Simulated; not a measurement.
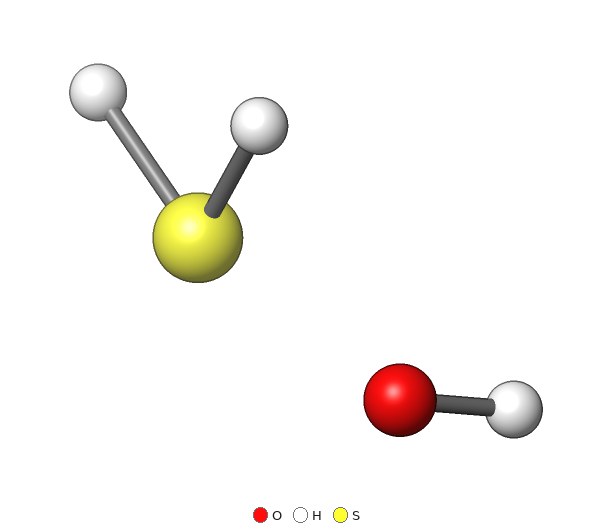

(Drawn from a calculation with the program.)

Ball-and-stick drawing of a structure.

The species has charge −1 and is a spin singlet.

Count the atoms of each element.

H3OS(-), 5 atoms: 3 hydrogen, 1 oxygen and 1 sulfur. Judged by distances it falls into 2 fragments: HO, H2S.

Write the SMILES.

S.[OH-]

How many atoms are distinct by symmetry?

5: 1 O, 1 H, 1 S, 1 H, 1 H.

Count the bonded pairs by element.

2 S–H, 1 O–H.

Give the symmetry (Schoenflies symbol).

C1.

Cost: the run behind this (5 atoms in its input) took 9 s of wall time on 2 threads of Arm Neoverse V1. The host was shared, and the program was a development build.
